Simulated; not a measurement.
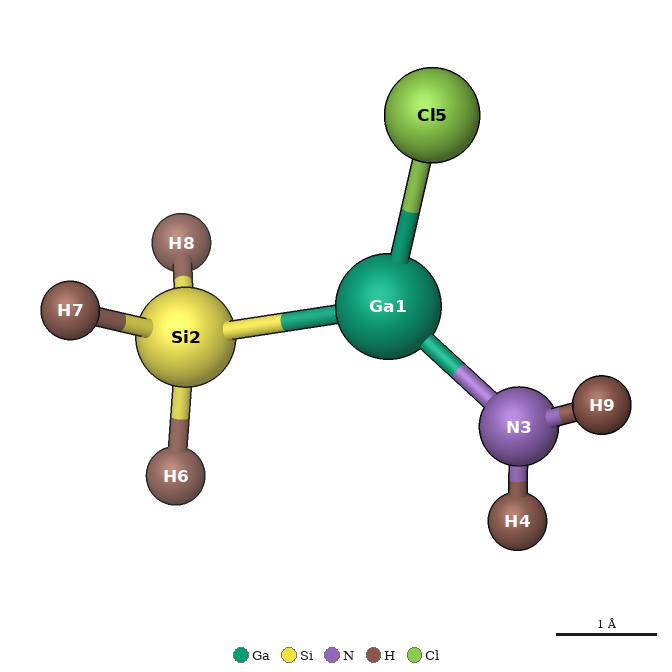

The view is orthographic, and the bar gives the scale. The computed structure is the end point of a PBE0-D4/def2-TZVP optimisation.

Give an XYZ file in the frame of the picture: x to the right, y up, z towards the viewer, origin at the mean of the atomic positions.

```xyz
9
ClGaH5NSi
Ga   0.47   0.43   0.40
Si  -1.56   0.12  -0.81
N    1.78  -0.78   0.71
H    1.77  -1.73   0.38
Cl   0.91   2.34   1.30
H   -1.66  -1.27  -1.33
H   -2.72   0.39   0.08
H   -1.60   1.06  -1.96
H    2.61  -0.56   1.23
```

Run time: the PBE0-D4/def2-TZVP run behind this (9 atoms in its input) took 52 s of wall time on 4 threads of Arm Neoverse V2. The host was shared, and the program was a development build.
